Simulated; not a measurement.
# What CdAgCl3 (model cell, started as cubic perovskite with Cd in the octahedra) distorts into, part 3 of 3

Wanted: the energy along a soft mode of CdAgCl3 (model cell, started as cubic perovskite with Cd in the octahedra) and the structure at the end.

DFT PBEsol, scalar-relativistic, plane waves, PAW.

So far. Step 5 (Energy along the mode, all amplitudes (two of the runs …): The lowest of the steps tried is the last one, at 0.6 Å, 106 meV/atom below the parent; the bottom of the well need not coincide with a step. Step 7 (The new phase in its own primitive cell): The largest force component left is 0.095 meV/Å and the pressure is 0.001 GPa, within the tolerances set. The cell now holds 23.86 Å³/atom. The relaxed cell has a = 6.987, c = 4.887 Å (conventional setting).

The structure was built from a prototype and need not be the compound's stable phase.

## 8. Modes of the new phase, k-mesh 4×4×6

A relaxed structure may still be a saddle point, so its zone-centre modes are computed. The response to a homogeneous field gives the Born charges and the dielectric tensor.

input.yaml

```yaml
crystal:
  lattice:
    - [6.9872345028, 0.0, 0.0]
    - [0.0, 6.9872345028, 0.0]
    - [0.0, 0.0, 4.887076756]
  atoms:
    - { symbol: Ag, position: [0.5, 0.0, 0.0] }
    - { symbol: Ag, position: [0.0, 0.5, 0.0] }
    - { symbol: Cd, position: [0.0, 0.0, 0.5] }
    - { symbol: Cd, position: [0.5, 0.5, 0.5] }
    - { symbol: Cl, position: [0.1584369219, 0.6584369219, 0.5] }
    - { symbol: Cl, position: [0.8415630781, 0.3415630781, 0.5] }
    - { symbol: Cl, position: [0.3415630781, 0.1584369219, 0.5] }
    - { symbol: Cl, position: [0.6584369219, 0.8415630781, 0.5] }
    - { symbol: Cl, position: [0.0, 0.0, 0.0] }
    - { symbol: Cl, position: [0.5, 0.5, 0.0] }
kpoints:
  mp_grid: { grid: [4, 4, 6] }
hamiltonian:
  xc: pbesol
scf:
  occupations: { method: fixed }
output:
  eigenvalues: true
phonons:
  method: dfpt
  dielectric: true
  rigid_motions: translations
```

The run is started by

```sh
> dft run input.yaml --threads 8 --pin off --max-ram 14336MiB --backend cpu --events-out ev --progress --plain --runs-dir out
```

Numbers of over 12 decimals in the logs are rounded to 6 here.

Output:

```text
[...]
Crystal: 10 atoms, lattice volume = 238.594 Å³
Basis set: ecut = 420 eV, 4685 PW (Γ), exchange–correlation on 96×96×72 points (8 copies of the dense FFT grid, shifted against one another)
Bands: 72, of which v1, the nominal top of the filled ones, is band 60 counted from 1 (59 counted from 0)
Symmetry: 16 space group operations
k-points: 52 of 96 (irreducible under 1 space group operation, time reversal used)
[...]
SCF iter   1: F=—  HF=-37783.716297 eV  |F-HF|=—  |Δ(HF+E_count)|=         —  Δρ=5.70e-3  dr2=8.95e-2  ethr=1.77e-3  ⟨swp⟩=4.5  Hψ=11910  notcnv=0  defer=498
[...]
SCF iter  10: F=-37783.689616 eV  HF=-37783.689616 eV  |F-HF|=3.64e-11  |Δ(HF+E_count)|=  6.48e-10  Δρ=1.57e-7  dr2=6.79e-11  ethr=1.00e-12  ⟨swp⟩=13.0  Hψ=23647  notcnv=0
SCF 1 converged in 10 iterations: F = -37783.689616 eV  dr2 = 6.79e-11
[...]
DFPT response loops at Γ: preconditioner auto → Resta (q_TF=auto, 2.433 Å⁻¹)  ε∞=5.8 (no band partly filled); β = 1.00, the filter's whole step (`scf.mixing.beta` (0.50) is not read by the response loops at its default; to damp them type it under 1.00, their step now; it binds the ground state too); Broyden in place of MSR1
── the response to a field inside a basis, on 4×4×6 k-points: an SCF that follows is theirs, and a resumed run solves both again ──
Bands: 61, of which v1, the nominal top of the filled ones, is band 60 counted from 1 (59 counted from 0)
k-points: 9 of 96
[...]
Eigensolver: Dense (9 Hₖ)
SCF iter   1: F=—  HF=-37783.339123 eV  |F-HF|=—  |Δ(HF+E_count)|=         —  Δρ=7.84e-4  dr2=5.15e-4  ethr=1.00e-1
[...]
SCF iter   6: F=-37783.339211 eV  HF=-37783.339211 eV  |F-HF|=3.37e-8  |Δ(HF+E_count)|=   1.80e-7  Δρ=3.28e-6  dr2=3.81e-8  ethr=2.02e-10
SCF 1 converged in 6 iterations: F = -37783.339211 eV  dr2 = 3.81e-8
[...]
SCF converged after 10 iterations
Free energy (F): -37783.689616 eV
[...]
Internal energy: -37783.689616 eV  (E = F + TS)
E sigma→0 (E₀):  -37783.689616 eV
Fermi energy:    5.289722 eV
[...]
--- Band table (eV; the first three rows and the last of 52) ---
  k-point 0: bands = [... 56 lower, 4.6205, 4.8227, 5.2686, 5.2686, 7.0496, 8.1568, 8.6513, 10.6004, ... 8 higher]
  k-point 1: bands = [... 56 lower, 4.4727, 4.7998, 5.2524, 5.2524, 7.7200, 8.4518, 8.7192, 10.7845, ... 8 higher]
  k-point 2: bands = [... 56 lower, 4.7278, 4.7514, 5.1237, 5.1237, 8.7722, 8.9347, 9.4505, 11.4219, ... 8 higher]
  k-point 51: bands = [... 56 lower, 4.9944, 4.9944, 5.1422, 5.1422, 9.6469, 9.6469, 10.7889, 10.7889, ... 8 higher]
--- Phonons (Γ-DFPT): 8 representative perturbations + reference, on 52 of 96 k-points (Σ response iterations 32) ---
  k mesh reduced under 1 symmetry operation, with k and −k counted as one. Each operation leaves every solved perturbation unchanged. A smaller set is not considered because the run solves the response to a homogeneous field
  ASR residual: 1.265e-4 → 0.000e0 eV/Å²; symmetrization residual: 2.428e-5 eV/Å²
  ASR residual per site (eV/Å²): 4.50e-5 4.50e-5 8.22e-5 8.22e-5 1.11e-4 1.11e-4 1.11e-4 1.11e-4 1.26e-4 1.26e-4
  Γ frequencies (cm⁻¹): -82.57 -82.57 -79.76 -79.76 -72.81 -72.81 -27.32 -19.96 0.00 0.00 0.00 28.89 28.89 38.38 38.38 63.36 70.57 70.57 73.81 92.96 126.75 126.75 150.48 197.55 215.10 226.97 226.97 240.98 350.93 351.58
  ε∞ (high-frequency dielectric tensor):
        4.044515     0.000000     0.000000
        0.000000     4.044515     0.000000
        0.000000     0.000000     4.519347
  softest optical mode at Γ: -82.57 cm⁻¹; the repairs (sum rule, projections) moved no ω² at Γ by more than (2.56 cm⁻¹)²
  Born effective charges Z* (e; rows j = field, columns β = displacement):
    site 0:
         1.29598   -0.25621    0.00000
        -0.25621    1.29598    0.00000
         0.00000    0.00000    1.87018
    site 1:
         1.29598    0.25621    0.00000
         0.25621    1.29598    0.00000
         0.00000    0.00000    1.87018
    site 2:
         2.55993   -0.01635    0.00000
         0.01635    2.55993    0.00000
         0.00000    0.00000    2.56106
    site 3:
         2.55993    0.01635    0.00000
        -0.01635    2.55993    0.00000
         0.00000    0.00000    2.56106
    site 4:
        -1.44982    0.36420    0.00000
         0.36420   -1.44982    0.00000
         0.00000    0.00000   -1.19170
    site 5:
        -1.44982    0.36420    0.00000
         0.36420   -1.44982    0.00000
         0.00000    0.00000   -1.19170
    site 6:
        -1.44982   -0.36420    0.00000
        -0.36420   -1.44982    0.00000
         0.00000    0.00000   -1.19170
    site 7:
        -1.44982   -0.36420    0.00000
        -0.36420   -1.44982    0.00000
         0.00000    0.00000   -1.19170
    site 8:
        -0.95627    0.05039    0.00000
        -0.05039   -0.95627    0.00000
         0.00000    0.00000   -2.04784
    site 9:
        -0.95627   -0.05039    0.00000
         0.05039   -0.95627    0.00000
         0.00000    0.00000   -2.04784
  Z* charge neutrality: 9.013e-3 e pre-enforcement
  solved inside a basis spanned on kpoints, on 4×4×6 k-points, its susceptibility summed on 6×6×10: ε∞ is read to err by 1.9e-2, Z* by 3.2e-2 e (field_mesh: kpoints solves on kpoints); Z* is corrected for what the basis lacks
  optical modes at Γ without the LO–TO term, one row a degenerate level:
      ω (cm⁻¹)  modes    IR ((D/Å)²/amu)
        -82.57      2             0.0000
        -79.76      2             4.3403
        -72.81      2             2.8450
        -27.32      1             2.9072
        -19.96      1             0.0000
         28.89      2             0.0134
         38.38      2             0.7245
[...]
optical modes at Γ + LO–TO along q̂ = [1.0000, 0.0000, 0.0000]:
      ω (cm⁻¹)  modes    IR ((D/Å)²/amu)
[...]
optical modes at Γ + LO–TO along q̂ = [0.0000, 1.0000, 0.0000]:
      ω (cm⁻¹)  modes    IR ((D/Å)²/amu)
[...]
optical modes at Γ + LO–TO along q̂ = [0.0000, 0.0000, 1.0000]:
      ω (cm⁻¹)  modes    IR ((D/Å)²/amu)
[...]
63.36      1             0.0000
         70.57      2             1.9087
         73.81      1             0.0000
        126.75      2             3.4845
        134.54      1             4.8731
        150.48      1             0.0000
        197.55      1             0.0000
        215.10      1             0.0000
        226.97      2             7.5779
        240.98      1             0.0000
        350.93      1             0.0000
        371.45      1             7.9842
```

Wall time 2.6 min (8 threads of Arm Neoverse V2, shared host); peak memory 3.9 GiB.

This step gave:

```yaml
sum_rule_residual_before_enforcement: 1.26e-4 eV/Å²
miss_of_the_charge_sum_rule: 0.009013 e
estimated_error_of_the_dielectric_tensor: 0.01860
estimated_error_of_the_born_charges: 0.03178 e
point_group: 4/mmm
highest_optical_mode_at_the_zone_centre_no_lo_to_term: 351.6 cm⁻¹
lowest_optical_zone_centre_mode: -82.57 cm⁻¹
mean_high_frequency_dielectric_constant: 4.203
largest_born_charge_third_of_the_trace: 2.560 e
top_of_the_zone_centre_spectrum_with_the_field: 371.4 cm⁻¹
```

Without the LO-TO term. Patterns of degenerate modes are one choice out of their space. The modes at Γ (shares of kinetic energy by element, %) (negative means imaginary):

| mode | frequency (cm⁻¹) | symmetry | Ag % | Cd % | Cl % |
| --- | --- | --- | --- | --- | --- |
| 1 | -82.6 | Eg | 0 | 0 | 100 |
| 2 | -82.6 | Eg | 0 | 0 | 100 |
| 3 | -79.8 | Eu | 13 | 5 | 83 |
| 4 | -79.8 | Eu | 13 | 5 | 83 |
| 5 | -72.8 | Eu | 36 | 2 | 62 |
| 6 | -72.8 | Eu | 36 | 2 | 62 |
| 7 | -27.3 | A2u | 66 | 12 | 21 |
| 8 | -20.0 | B1u | 99 | 0 | 1 |
| 9 | 0.0 | acoustic | 33 | 34 | 33 |
| 10 | 0.0 | acoustic | 33 | 34 | 33 |
| 11 | 0.0 | acoustic | 33 | 34 | 33 |
| 12 | 28.9 | Eu | 51 | 36 | 13 |
| 13 | 28.9 | Eu | 51 | 36 | 13 |
| 14 | 38.4 | Eu | 41 | 17 | 43 |
| 15 | 38.4 | Eu | 41 | 17 | 43 |
| 16 | 63.4 | A1u | 0 | 83 | 17 |
| 17 | 70.6 | Eu | 24 | 29 | 47 |
| 18 | 70.6 | Eu | 24 | 29 | 47 |
| 19 | 73.8 | B1u | 1 | 0 | 99 |
| 20 | 93.0 | A2u | 1 | 36 | 63 |
| 21 | 126.8 | Eu | 1 | 68 | 30 |
| 22 | 126.8 | Eu | 1 | 68 | 30 |
| 23 | 150.5 | B1g | 0 | 0 | 100 |
| 24 | 197.6 | A1g | 0 | 0 | 100 |
| 25 | 215.1 | B2g | 0 | 0 | 100 |
| 26 | 227.0 | Eu | 0 | 10 | 90 |
| 27 | 227.0 | Eu | 0 | 10 | 90 |
| 28 | 241.0 | A2g | 0 | 0 | 100 |
| 29 | 350.9 | A1u | 0 | 17 | 83 |
| 30 | 351.6 | A2u | 0 | 17 | 83 |

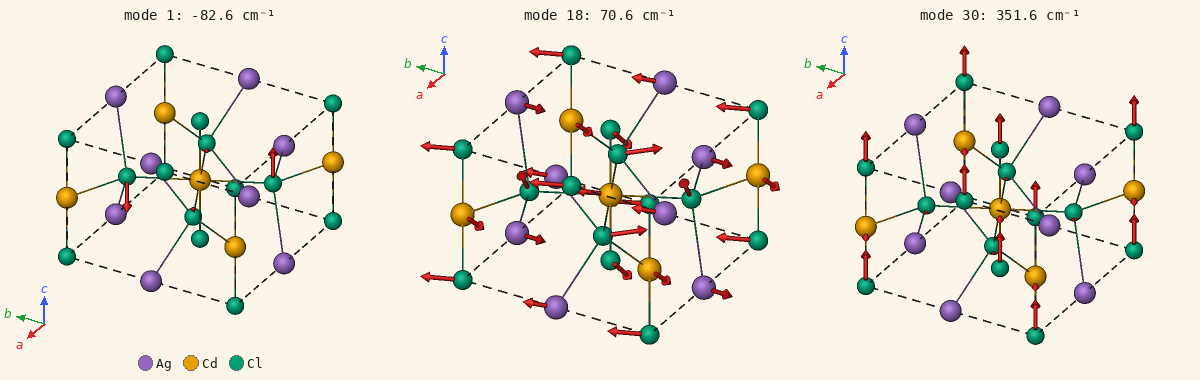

Displacement patterns of modes 1, 18 and 30 at Γ; arrows are exaggerated. Some periodic images of atoms are drawn too.

Optical modes at the zone centre, without and with the macroscopic field of the longitudinal modes; each column is sorted by frequency, so a row need not hold one and the same mode. Modes with and without the field, by row:

| rank among optical modes | no field (cm⁻¹) | q along (1, 0, 0) (cm⁻¹) | q along (0, 0, 1) (cm⁻¹) |
| --- | --- | --- | --- |
| 1 | -82.6 | -82.6 | -82.6 |
| 2 | -82.6 | -82.6 | -82.6 |
| 3 | -79.8 | -79.8 | -79.8 |
| 4 | -79.8 | -76 | -79.8 |
| 5 | -72.8 | -72.8 | -72.8 |
| 6 | -72.8 | -42.1 | -72.8 |
| 7 | -27.3 | -27.3 | -20 |
| 8 | -20 | -20 | 28.9 |
| 9 | 28.9 | 28.9 | 28.9 |
| 10 | 28.9 | 29 | 38.4 |
| 11 | 38.4 | 38.4 | 38.4 |
| 12 | 38.4 | 46.3 | 42.7 |
| 13 | 63.4 | 63.4 | 63.4 |
| 14 | 70.6 | 70.6 | 70.6 |
| 15 | 70.6 | 73.8 | 70.6 |
| 16 | 73.8 | 85.7 | 73.8 |
| 17 | 93 | 93 | 126.8 |
| 18 | 126.8 | 126.8 | 126.8 |
| 19 | 126.8 | 144.4 | 134.5 |
| 20 | 150.5 | 150.5 | 150.5 |
| 21 | 197.6 | 197.6 | 197.6 |
| 22 | 215.1 | 215.1 | 215.1 |
| 23 | 227 | 227 | 227 |
| 24 | 227 | 241 | 227 |
| 25 | 241 | 250.3 | 241 |
| 26 | 350.9 | 350.9 | 350.9 |
| 27 | 351.6 | 351.6 | 371.4 |

Born charge (rows field, columns displacement) (e), principal values of the symmetric part by kind of site:

| atom | atoms with these values | low | middle | high | mean |
| --- | --- | --- | --- | --- | --- |
| Ag1 | 2 | 1.04 | 1.55 | 1.87 | 1.49 |
| Cd3 | 2 | 2.56 | 2.56 | 2.56 | 2.56 |
| Cl5 | 4 | -1.81 | -1.19 | -1.09 | -1.36 |
| Cl9 | 2 | -2.05 | -0.96 | -0.96 | -1.32 |

In full for Cl5:

```
-1.45  0.36  0.00
 0.36 -1.45  0.00
 0.00  0.00 -1.19
```

High-frequency dielectric tensor:

```
4.04 0.00 0.00
0.00 4.04 0.00
0.00 0.00 4.52
```

Transverse modes; imaginary modes are left out. Lines of the infrared spectrum (strongest = 100):

| position (cm⁻¹) | relative intensity |
| --- | --- |
| 29 | 0.2 |
| 38 | 10 |
| 63 | 0.0 |
| 71 | 25 |
| 74 | 0.0 |
| 93 | 52 |
| 127 | 46 |
| 150 | 0.0 |
| 198 | 0.0 |
| 215 | 0.0 |
| 227 | 100 |
| 241 | 0.0 |
| 351 | 0.0 |
| 352 | 86 |

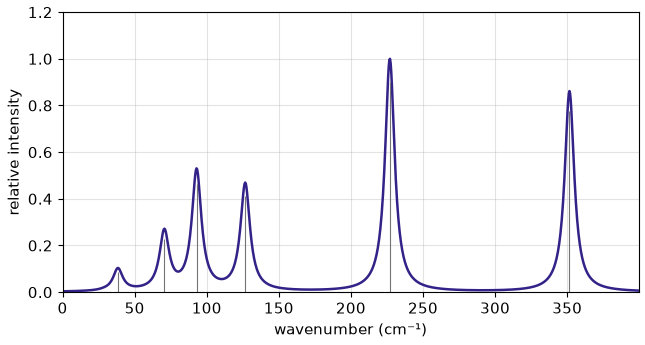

The infrared spectrum, broadened with Lorentzians of width 8 cm⁻¹; bars mark the lines.

Before it was imposed, the acoustic sum rule was missed by 1.3e-4 eV/Å² and the charge sum rule by 0.0090 e. Small misses are needed for a sound result but don't prove that mesh and cutoff are converged. The lowest optical mode is imaginary, 82.6i cm⁻¹, so the energy falls along it.

## 9. Summary of results

```json
{
  "unstable mode of the parent": "q = (0, -0.5, -0.5), 126i cm⁻¹",
  "depth at the lowest point sampled": "106 meV/atom",
  "largest atomic shift at that point": "0.6 Å",
  "space group reached (within 0.01 Å)": "P4/mbm",
  "energy gained over the parent (first relaxation, on the mesh of the frozen mode)": "177 meV/atom",
  "volume per atom, phase reached": "23.9 Å³",
  "gap on the k-mesh, phase reached": "1.76 eV",
  "lowest optical zone-centre mode, phase reached": "-82.6 cm⁻¹",
  "highest optical mode at the zone centre (no LO-TO term), phase reached": "352 cm⁻¹"
}
```

**Reading.** Along this mode the structure falls into P4/mbm, 177 meV/atom below the parent. At the parent's cell the well is 106.1 meV/atom deep on the steps tried, with its lowest point at a shift of 0.6 Å. That is the last step tried, so the steps alone don't bracket the bottom of the well. Relaxing atoms and cell changes the gain by +70.69 meV/atom against the lowest step (energies at zero smearing). The new phase still has an imaginary mode at the zone centre of its cell, so it is a saddle point on the way to a lower structure. Of the 7 patterns followed to their end from this parent, this one ends 149 meV/atom above the lowest, R-3c. Each path keeps the symmetry of its pattern, so a lower phase may lie along a pattern not tried. The starting cell was built on a prototype and not taken from a measurement, so the phase need not exist.

[Logs are printed without paths, hosts, clocks, repeated set-up lines and the standing remarks that a program may print on its own settings, such as how far it seeks lower states.]

[Hosts, paths, dates, database ids (printed as entryN), source tags and the programs' standing remarks are cut or masked in the printed files.]
